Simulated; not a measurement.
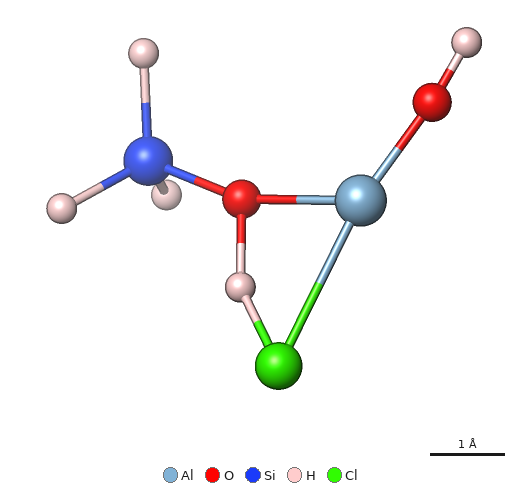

Starting structure of AlSiH5O2Cl (multiplicity 2). The picture is a ball-and-stick view, seen at a tilt.

The reaction that was planned forms Al1–Cl6, O2–H5 and breaks Al1–O2, H5–Cl6 (atoms numbered from 1 in input order).

Method: UKS PBE0-D4/def2-SVP.

Input file:
```yaml
crystal:
  periodic: [false, false, false]
  atoms:
    - {symbol: Al, position_ang: [-0.960600, -1.158800, 0.805300]}
    - {symbol: O, position_ang: [0.213600, -0.140600, -0.139900]}
    - {symbol: Si, position_ang: [0.942100, 1.173200, -0.794000]}
    - {symbol: O, position_ang: [-2.167500, -0.383800, 1.622100]}
    - {symbol: H, position_ang: [0.678000, -1.357000, -0.370800]}
    - {symbol: Cl, position_ang: [0.694600, -2.785300, -0.266900]}
    - {symbol: H, position_ang: [-0.071800, 2.203800, -0.995100]}
    - {symbol: H, position_ang: [1.979700, 1.586400, 0.149000]}
    - {symbol: H, position_ang: [1.504400, 0.696500, -2.059300]}
    - {symbol: H, position_ang: [-2.812600, 0.165400, 2.049600]}
basis:
  gaussian: {orbitals: def2-SVP}
magnetization: {spin_polarized: true, initial_magnetization: 1}
hamiltonian: {xc: pbe0, dispersion: d4}
relax: {f_tol: 0.04, max_steps: 150, escape_saddle: false, constraints: [{distance: [0, 5]}, {distance: [1, 4]}, {distance: [0, 1]}, {distance: [4, 5]}]}
```

Command:
```bash
dft run in.yaml --threads 4 --pin off --events-out ev --progress --plain --max-ram 46080MiB --backend cpu
```

Where does the constrained relaxation end?

Al1 moves most after the best rigid fit: 0.78 Å. By element the largest moves are Al 0.78 Å, Cl 0.69 Å, H 0.58 Å, O 0.57 Å, Si 0.06 Å. Among the contacts that change: Al1–O4 1.651 → 1.713 Å, O2–Si3 1.638 → 1.683 Å, Si3–H7 1.460 → 1.491 Å, O4–H10 0.949 → 0.960 Å. Bond angles that change, for instance: O4–Al1–Cl6 168.5° → 112.9°, Al1–O4–H10 172.6° → 123.8°, Al1–O2–Si3 160.6° → 139.3°. The energy falls by 17.4 kcal/mol in 19 accepted moves (20 points after the start). The largest force component left free by the constraints goes from 0.89 to 0.033 eV/Å. The line search rejected the trial step at point 13 of the run, counted from 0. The forces were under the threshold at step 15 (counted from 0), but the run went on from there.

Final geometry:

```xyz
10

Al   -1.3843   -0.9767    0.1758
O     0.1341   -0.3191   -0.5797
Si    0.8968    1.1601   -0.8306
O    -1.6520   -0.1312    1.6418
H     0.6550   -1.4844   -0.2343
Cl    0.4342   -2.7625    0.3731
H    -0.1493    2.2043   -1.0279
H     1.7509    1.5063    0.3415
H     1.7430    1.0532   -2.0532
H    -2.4287   -0.2502    2.1935
```

After the run, drawn alike:

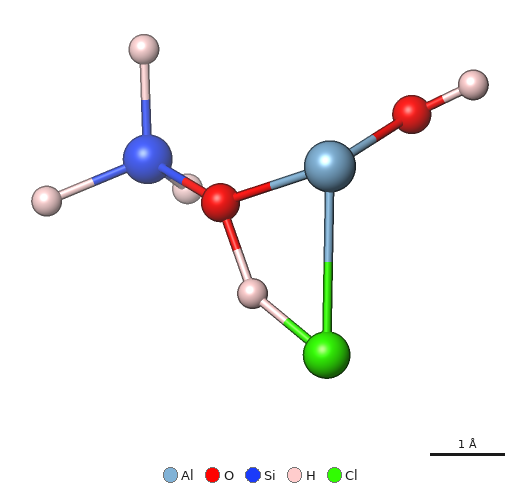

Run time: the PBE0-D4/def2-SVP run behind this (10 atoms in its input) needed 53 s (wall time) on 4 threads of AMD EPYC 7R13. The host was shared, so the time is rough. The program was a development build.
